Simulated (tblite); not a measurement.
# C12H27P (Tri-n-butylphosphine): the cost of one run

Computed with tblite 0.8.0 and PySCF 2.14.0, with density-fitted response routines of our own, on a single molecule in the gas phase. Atoms count from 0, in the outputs and in this text.

**1. Starting geometry**

40 atoms, charge 0, multiplicity 1; geometry from: force field or distance geometry start.

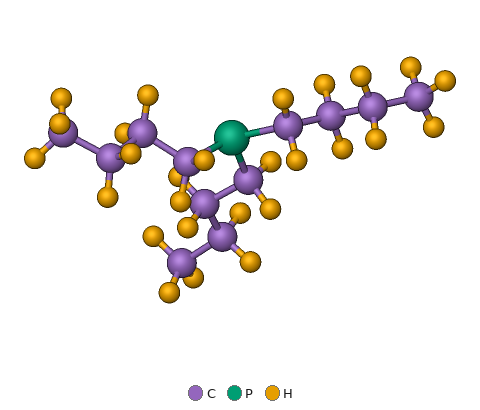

The starting geometry (carbon purple, phosphorus teal, hydrogen amber).

**2. Geometry optimisation with GFN2-xTB**

The job: settings as JSON, then the geometry in Å.

```
{"job": {"kind": "relax", "xc": "GFN2-xTB", "basis": "xTB"}, "charge": 0, "multiplicity": 1}
C      2.442000    -4.243900    -0.133500
C      2.509600    -2.728400    -0.064700
C      1.187000    -2.083700    -0.338900
C      1.386800    -0.579000    -0.243600
P     -0.176600     0.363200    -0.556300
C     -1.644100    -0.282600     0.338000
C     -2.766300    -0.713700    -0.564600
C     -3.875100    -1.213000     0.343300
C     -5.076200    -1.690300    -0.449400
C      0.123900     2.090400     0.058700
C      1.451600     2.658700    -0.352300
C      1.490900     4.065800     0.258300
C      2.766900     4.778300    -0.052100
H      3.432200    -4.686300    -0.250600
H      1.971100    -4.606100     0.806700
H      1.833900    -4.487200    -1.013200
H      3.189900    -2.384000    -0.887300
H      2.966600    -2.375000     0.884200
H      0.756800    -2.350800    -1.319500
H      0.510800    -2.393400     0.503400
H      1.688400    -0.350300     0.814800
H      2.184700    -0.218600    -0.899600
H     -1.376900    -1.087700     1.092800
H     -2.059600     0.532900     0.960200
H     -3.138800     0.085200    -1.222100
H     -2.388700    -1.529300    -1.214600
H     -4.213500    -0.294500     0.904500
H     -3.541200    -1.921300     1.113000
H     -4.965300    -1.494300    -1.541300
H     -5.957000    -1.110700    -0.080900
H     -5.244100    -2.737900    -0.194600
H      0.171800     1.995900     1.177600
H     -0.722700     2.765100    -0.139800
H      2.322700     2.121800     0.139800
H      1.562500     2.677000    -1.454700
H      1.355800     3.952200     1.339900
H      0.601300     4.587400    -0.162800
H      3.656700     4.361500     0.426200
H      2.924800     4.696200    -1.174400
H      2.640700     5.870200     0.162100
```

Started as:

```console
OMP_NUM_THREADS=1 python probes_run.py task.json out
```

This one command runs all jobs of the session in turn.

**Question.** How long does this first job take on 1 thread of Arm Neoverse V1, shared host, and how much memory does it need?

About 4.4 s, with a peak of 0.19 GiB.
